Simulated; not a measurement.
**Atomic calculation for Ac³⁺**

The Ac³⁺ ion in the configuration [Xe] 4f14 5d10 6s2 6p5 7d1 (6p1/2: 2, 6p3/2: 3, 7d3/2: 1). Computed at this level: Dirac Kohn-Sham, PBEsol, spin-unpolarised, spherical densities, point nucleus (the in-house radial solver).

Key numbers:

| quantity | value |
| --- | --- |
| outcome | converged |
| total energy | −25777.1858 hartree |
| kinetic energy | 31089.6471 hartree |
| electron–nucleus energy | −66018.0368 hartree |
| Hartree energy | 9594.2951 hartree |
| exchange–correlation energy | −443.091242 hartree |
| radius at density 0.001 e/bohr³ | 3.72 bohr |
| SCF iterations | 14 |
| hardware | 1 CPU thread, shared host |

Notes:

This is an excited configuration.

Input file:
```
Z 89
configuration [Hg] 6p5 7d1
relativity Dirac
functional pbe_sol,pbe_sol
spin unpolarised
j_filling energy
nucleus point
c 137.035999084
```

Energies in input and log are in hartree, lengths in bohr.

The program's output:
```
1s1/2   1   2.0000       -3927.97935993
2s1/2   1   2.0000        -725.22820762
2p1/2   1   2.0000        -698.49195482
2p3/2   1   4.0000        -579.06579932
3s1/2   1   2.0000        -181.60313705
3p1/2   1   2.0000        -169.49197797
3p3/2   1   4.0000        -142.22285869
3d3/2   1   4.0000        -122.85493360
3d5/2   1   6.0000        -117.23067262
4s1/2   1   2.0000         -45.90407849
4p1/2   1   2.0000         -40.51301587
4p3/2   1   4.0000         -33.52363853
4d3/2   1   4.0000         -24.88149981
4d5/2   1   6.0000         -23.58633979
4f5/2   1   6.0000         -12.25779257
4f7/2   1   8.0000         -11.93153426
5s1/2   1   2.0000         -10.67912593
5p1/2   1   2.0000          -8.65007018
5p3/2   1   4.0000          -7.07655709
5d3/2   1   4.0000          -4.12370733
5d5/2   1   6.0000          -3.89541266
6s1/2   1   2.0000          -2.50529199
6p1/2   1   2.0000          -1.92176054
6p3/2   1   3.0000          -1.64594865
7d3/2   1   1.0000          -0.44567436
7d5/2   1   0.0000          -0.43822092
Etot -25777.185794976373
Ekin 31089.647124771007
Encl -66018.03680135097
Eh 9594.295123369297
Exc -443.0912417657004
err 1.255492976060017e-08
it 14
```

Slater integrals of the outer shells (hartree):

| integral | value |
| --- | --- |
| F0(7d3/2,7d3/2) | 0.1655 |
| F2(7d3/2,7d3/2) | 0.0918 |
| F4(7d3/2,7d3/2) | 0.0643 |
| F0(7d3/2,6p3/2) | 0.2107 |
| F2(7d3/2,6p3/2) | 0.0521 |
| G1(7d3/2,6p3/2) | 0.0277 |
| G3(7d3/2,6p3/2) | 0.0203 |
| F0(7d3/2,6p1/2) | 0.2131 |

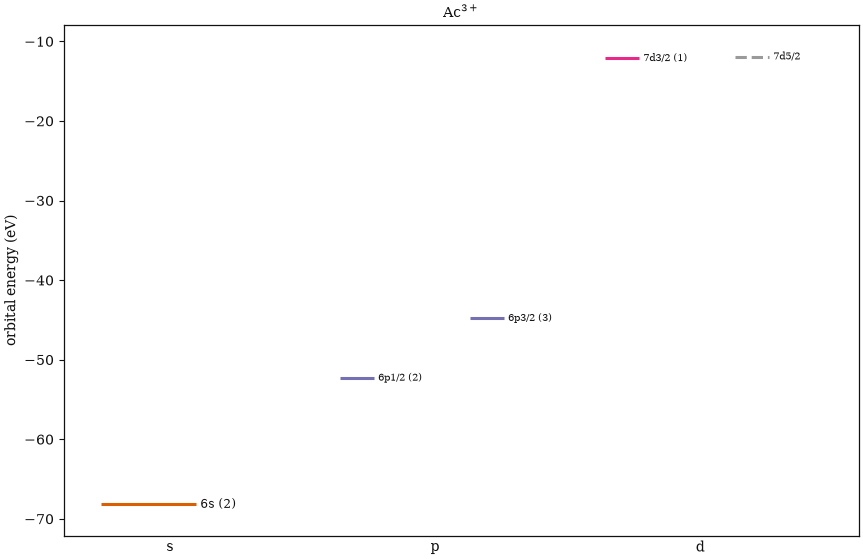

The outer levels are drawn by angular momentum (occupations in brackets, the lower j at the left of each column, empty levels dashed). The highest occupied level is 7d3/2 at −12.1 eV. From the top down the occupied levels run 7d3/2 (−12.1 eV), 6p3/2 (−44.8 eV), 6p1/2 (−52.3 eV), 6s (−68.2 eV). The lowest empty level drawn is 7d5/2 at −11.9 eV. Spin-orbit splittings: 7d 0.203 eV, 6p 7.51 eV.

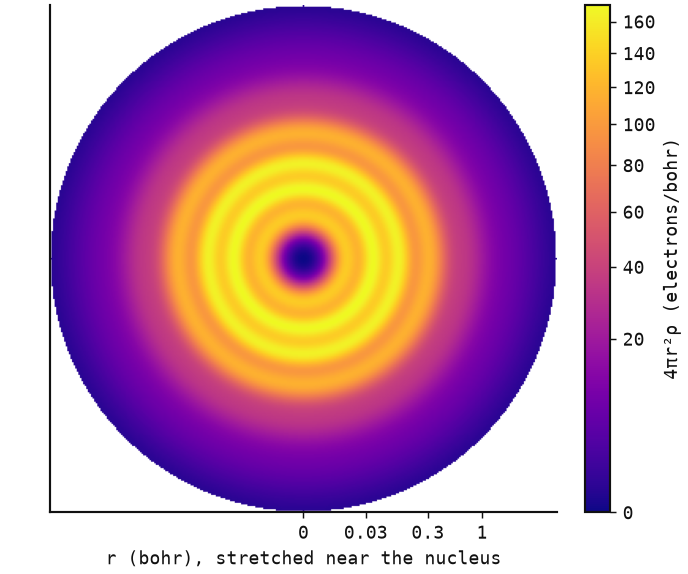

The radial density 4πr²ρ as a disc about the nucleus, with the radius drawn as r to the power 0.3. There are 5 maxima, at r = 0.00940, 0.0440, 0.123, 0.308 and 5.31 bohr, parted by minima at 0.0190, 0.0783, 0.220 and 3.82 bohr, inside which lie 2.1, 11.0, 30.1 and 85.1 electrons. The outermost maximum is faint. The configuration has 7 principal shells, so not every shell has a maximum of its own.

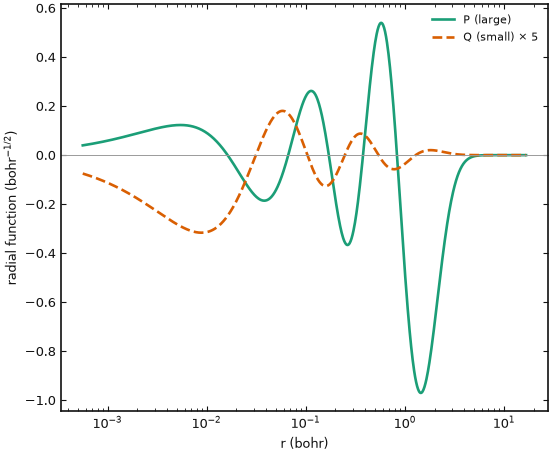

The large and small radial components of the 6s1/2 spinor. The spinor has κ = −1: the large component has l = 0 and 5 radial nodes (r = 0.0163, 0.0667, 0.171, 0.380 and 0.836 bohr), the small one has l = 1. The small component carries 0.025 % of the norm; ⟨r⟩ = 1.57 bohr and the eigenvalue is −68.2 eV.

The run behind this took 0.27 s on one thread (processor not recorded).
